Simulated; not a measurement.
# Al(100) / 5.0 Å vacuum / Al(100): how fine must the k-mesh be?, part 2 of 2

Aim: the cost and the error of coarse meshes across the current in Al(100) / 5.0 Å vacuum / Al(100).

unnamed code; plane-wave DFT, PBE, PAW files; density and current solved under bias between two reservoirs (Landauer), atoms on ideal sites.

So far. Step 4 (Transmission mesh of span 50 Å): The biased cycles converged, and the potential of a lead differs from one period to the next by at most 52 meV, more than the few hundredths of an eV wanted.

**5. Transmission mesh of span 90 Å**

This rung takes 10×10 points for the density and 32×32 for the transmission; the ladder names a rung by the width, 90 Å, that the transmission's count times the spacing of lattice rows has to reach.

 

Contents of input.yaml:

```yaml
crystal:
  lattice:
    - [2.862347037, 0.0, 0.0]
    - [0.0, 2.862347037, 0.0]
    - [0.0, 0.0, 63.52767]
  atoms:
    - { symbol: Al, position: [0.0, 0.0, 0.1101882062] }
    - { symbol: Al, position: [0.5, 0.5, 0.1420481028] }
    - { symbol: Al, position: [0.0, 0.0, 0.1739079995] }
    - { symbol: Al, position: [0.5, 0.5, 0.2057678961] }
    - { symbol: Al, position: [0.0, 0.0, 0.2376277927] }
    - { symbol: Al, position: [0.5, 0.5, 0.2694876894] }
    - { symbol: Al, position: [0.0, 0.0, 0.301347586] }
    - { symbol: Al, position: [0.5, 0.5, 0.3332074827] }
    - { symbol: Al, position: [0.0, 0.0, 0.3650673793] }
    - { symbol: Al, position: [0.5, 0.5, 0.3969272759] }
    - { symbol: Al, position: [0.0, 0.0, 0.4287871726] }
    - { symbol: Al, position: [0.5, 0.5, 0.4606470692] }
    - { symbol: Al, position: [0.5, 0.5, 0.5393529308] }
    - { symbol: Al, position: [0.0, 0.0, 0.5712128274] }
    - { symbol: Al, position: [0.5, 0.5, 0.6030727241] }
    - { symbol: Al, position: [0.0, 0.0, 0.6349326207] }
    - { symbol: Al, position: [0.5, 0.5, 0.6667925173] }
    - { symbol: Al, position: [0.0, 0.0, 0.698652414] }
    - { symbol: Al, position: [0.5, 0.5, 0.7305123106] }
    - { symbol: Al, position: [0.0, 0.0, 0.7623722073] }
    - { symbol: Al, position: [0.5, 0.5, 0.7942321039] }
    - { symbol: Al, position: [0.0, 0.0, 0.8260920005] }
    - { symbol: Al, position: [0.5, 0.5, 0.8579518972] }
    - { symbol: Al, position: [0.0, 0.0, 0.8898117938] }
kpoints:
  mp_grid: { grid: [10, 10, 1] }
hamiltonian:
  xc: pbe
scf:
  occupations: { method: fermi_dirac, width: 0.1 }
  max_iter: 80
output:
  current_voltage:
    leads: [[5, 7], [17, 19]]
    bias: [0.5]
    kmesh: [32, 32]
    de: 0.036
    electrode_ends: [11, 12]
  write_potential: true
  write_density: true
  volumetric_format: npy
```

Started as:

```console
> dft run input.yaml --threads 8 --pin off --max-ram 14336MiB --backend cpu --events-out ev --progress --plain --runs-dir out
```

Numbers of over 12 decimals in the logs are rounded to 6 here.

Log:

```text
[...]
Crystal: 24 atoms, lattice volume = 520.484 Å³
Basis set: ecut = 420 eV, 10169 PW (Γ)
Bands: 60, of which v1, the nominal top of the filled ones, is band 36 counted from 1 (35 counted from 0)
Symmetry: 16 space group operations
[...]
k-points: 21 of 100
[...]
SCF iter   1: F=—  HF=-12898.234149 eV  |F-HF|=—  |Δ(HF+E_count)|=         —  Δρ=2.01e-3  dr2=2.37e0  ethr=1.77e-3  ⟨swp⟩=11.3  Hψ=8237  notcnv=0  defer=28
[...]
SCF iter   6: F=-12898.202417 eV  HF=-12898.202417 eV  |F-HF|=6.03e-9  |Δ(HF+E_count)|=   1.92e-7  Δρ=1.73e-6  dr2=3.78e-8  ethr=1.39e-10  ⟨swp⟩=20.4  Hψ=6764  notcnv=0
SCF 1 converged in 6 iterations: F = -12898.202417 eV  dr2 = 3.78e-8
[...]
bias +0 V, iteration  1: dr2 2.09e-2 eV, mean Fermi level 5.1006 eV
bias +0 V, iteration  2: dr2 1.01e-4 eV, mean Fermi level 5.0990 eV
bias +0 V, iteration  3: dr2 7.17e-6 eV, mean Fermi level 5.0984 eV
bias +0 V, iteration  4: dr2 7.31e-7 eV, mean Fermi level 5.0982 eV
bias +0 V, iteration  5: dr2 1.89e-8 eV, mean Fermi level 5.0981 eV
bias +0.5 V, iteration  1: dr2 1.40e2 eV, mean Fermi level 5.0762 eV
bias +0.5 V, iteration  2: dr2 1.94e0 eV, mean Fermi level 5.1002 eV
bias +0.5 V, iteration  3: dr2 2.79e-2 eV, mean Fermi level 5.0994 eV
bias +0.5 V, iteration  4: dr2 3.72e-5 eV, mean Fermi level 5.0999 eV
bias +0.5 V, iteration  5: dr2 1.30e-5 eV, mean Fermi level 5.0997 eV
bias +0.5 V, iteration  6: dr2 2.43e-6 eV, mean Fermi level 5.0997 eV
bias +0.5 V, iteration  7: dr2 2.57e-7 eV, mean Fermi level 5.0997 eV
bias +0.5 V, iteration  8: dr2 2.13e-8 eV, mean Fermi level 5.0997 eV
transmission: 475 of 4743 steps passed
transmission: 956 of 4743 steps passed
[...]
transmission: 4743 of 4743 steps passed
[...]
SCF converged after 6 iterations
Free energy (F): -12898.202417 eV
[...]
Internal energy: -12897.835017 eV  (E = F + TS)
E sigma→0 (E₀):  -12898.018717 eV
Entropy (-TS):   -0.367401 eV (-15.308 meV/atom)
Fermi energy:    5.105733 eV
[...]
--- Band table (eV; the first three rows and the last of 21) ---
  k-point 0: bands = [... 32 lower, 8.1717, 8.5661, 9.0425, 9.5802, 9.8087, 10.3313, 10.3313, 10.4967, ... 20 higher]
  k-point 1: bands = [... 32 lower, 7.8594, 7.8596, 8.0169, 8.0215, 8.2860, 8.2951, 8.3076, 8.5718, ... 20 higher]
  k-point 2: bands = [... 32 lower, 5.5322, 5.5336, 5.9283, 5.9316, 6.4197, 6.4317, 6.4326, 6.6297, ... 20 higher]
  k-point 20: bands = [... 32 lower, 4.0808, 4.0808, 4.0832, 4.0832, 4.3441, 4.3450, 4.3454, 4.3465, ... 20 higher]
--- Current–voltage curve ---
[...]
electrodes : end at 29.26 and 34.26 Å
  density    : 123 bands, filled at a thermal energy of 1.000e-1 eV; current at 300 K
[...]
At 0 V the conductance is 4.0830e-6 S, 4.9835e13 S/m².
```

Elapsed: 4.2 min, on 8 threads of Arm Neoverse V1, shared host; peak memory 3.8 GiB.

Numbers from this step:

```yaml
free_energy: -12898.2024 eV
energy_at_zero_smearing: -12898.0187 eV
fermi_energy: 5.106 eV
conductance_at_0_v: 4.98e13 S/m²
conductance_at_0_v_per_cell: 0.05270 G₀
current_at_0p5_v: 1.64e-6 A
voltage_drop_at_0p5_v: 0.4808 V
i_v_at_the_lowest_positive_bias_per_cell: 0.04228 G₀
```

Cell area 8.193 Å². Table of current through one cell, I by bias:

```csv
bias (V),"current through one cell, I (μA)"
0.000,0
0.500,1.64
```

Curves for up to five of the biases; the window between the two Fermi levels is ±V/2. Table of transmission per spin, zone mean by energy, zero at the mean Fermi level; read off at these points:

```csv
energy (eV),0 V,0.5 V
-0.540,-,0.0348
-0.468,-,0.0274
-0.396,-,0.0313
-0.360,-,0.0305
-0.288,0.0348,0.0322
-0.216,0.0470,0.0344
-0.144,0.0349,0.0438
-0.108,0.0370,0.0416
-0.036,0.0614,0.0408
0.000,0.0514,0.0432
0.036,0.0518,0.0403
0.108,0.0542,0.0412
0.144,0.0634,0.0380
0.216,0.0731,0.0518
0.288,0.0509,0.0530
0.360,-,0.0549
0.396,-,0.0583
0.468,-,0.0534
0.540,-,0.0585
```

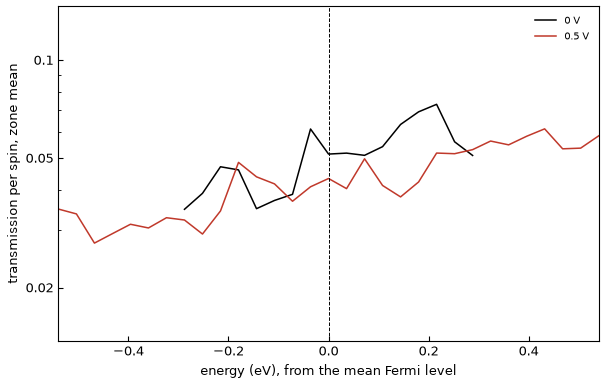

Transmission per spin, zone mean against energy.

Open channels of the leads at 0 V, zone mean against energy, zero at the Fermi level:

```csv
energy (eV),channels left,channels right
-0.288,1.56,1.56
-0.252,1.58,1.58
-0.216,1.58,1.58
-0.180,1.57,1.57
-0.144,1.58,1.58
-0.108,1.61,1.61
-0.072,1.62,1.62
-0.036,1.63,1.63
0.000,1.66,1.66
0.036,1.64,1.64
0.072,1.64,1.64
0.108,1.68,1.68
0.144,1.70,1.70
0.180,1.68,1.68
0.216,1.68,1.68
0.252,1.69,1.69
0.288,1.71,1.71
```

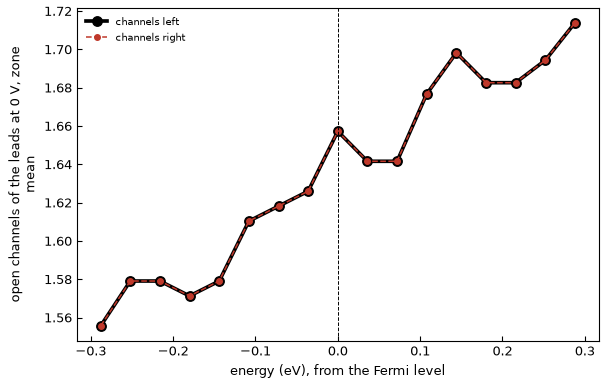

Open channels of the leads at 0 V, zone mean, plotted against energy.

The Hartree potential energy less that at 0 V, planar mean, 0.5 V by z:

```csv
z (Å),"Hartree potential energy less that at 0 V, planar mean, 0.5 V (eV)"
0,-0.00854
5,0.226
10,0.250
15,0.247
20,0.242
25,0.244
30,0.232
35,-0.234
40,-0.238
45,-0.239
50,-0.249
55,-0.246
60,-0.177
```

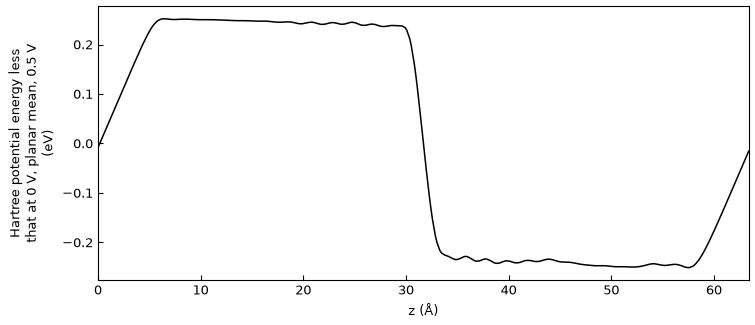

Hartree potential energy less that at 0 V, planar mean, 0.5 V against z.

The conductance at 0 V is 5.0e13 S/m², 13 % under the 5.7e13 S/m² of the last finished run.

**6. Current against the setting**

This step: plane-wave DFT, PBE, PAW files; density and current solved under bias between two reservoirs (Landauer), atoms on ideal sites; current against the mesh across the current.

Table of current at 0.5 V by span of the transmission's mesh:

```csv
span of the transmission's mesh (Å),current at 0.5 V (μA)
12.0,1.05
25.0,1.81
50.0,1.58
90.0,1.64
```

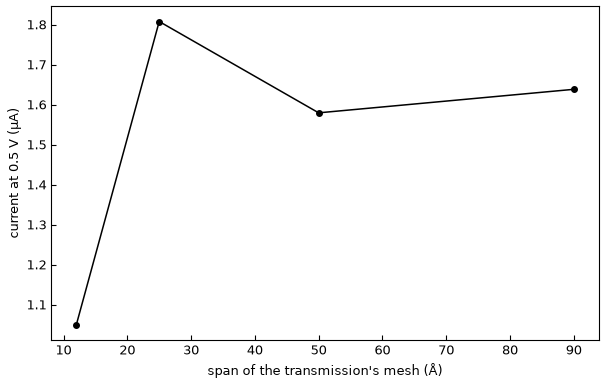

Current at 0.5 V, plotted against span of the transmission's mesh.

Table of conductance at 0 V by span of the transmission's mesh:

```csv
span of the transmission's mesh (Å),conductance at 0 V (S/m²)
12.0,2.9e13
25.0,5.5e13
50.0,5.7e13
90.0,5.0e13
```

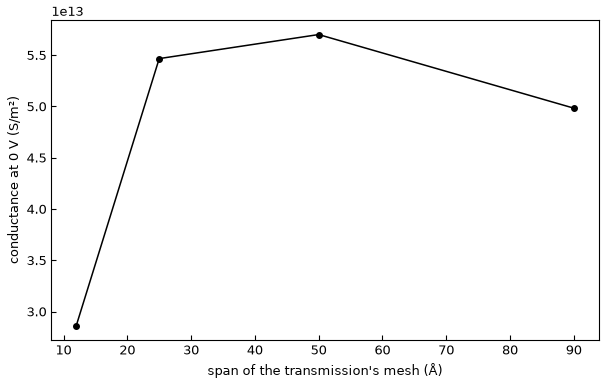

Conductance at 0 V against span of the transmission's mesh.

**7. Summary of results**

| Quantity | Value |
| --- | --- |
| current at 0.5 V, least span asked of the mesh across the current 50 Å | 1.579 µA |
| current at 0.5 V, least span asked of the mesh across the current 90 Å | 1.638 µA |

What this shows: Over the ladder the current at 0.5 V spans 72 %. Against the dearest finished run (4.2 min), the cheapest (44 s) is 36 % off in the current and the next-dearest (1.8 min) 3.6 %. The dearest run is a reference, not a converged limit. Both meshes change along the ladder, but the two middle rungs share the density's mesh: between them the current moves by 13 %, the effect of the transmission's mesh alone. On every other k-point the current of the dearest run differs by up to 11 % (at 0.5 V), so the mesh isn't converged. The drop across the junction at 0.5 V runs from 0.460 to 0.488 V, and the leads' misfit from 34 to 84 meV.

[Logs are printed without paths, hosts, clocks, repeated set-up lines and the standing remarks that a program may print on its own settings, such as how far it seeks lower states.]

[Hosts, paths, dates, database ids (printed as entryN), source tags and the programs' standing remarks are cut or masked in the printed files.]
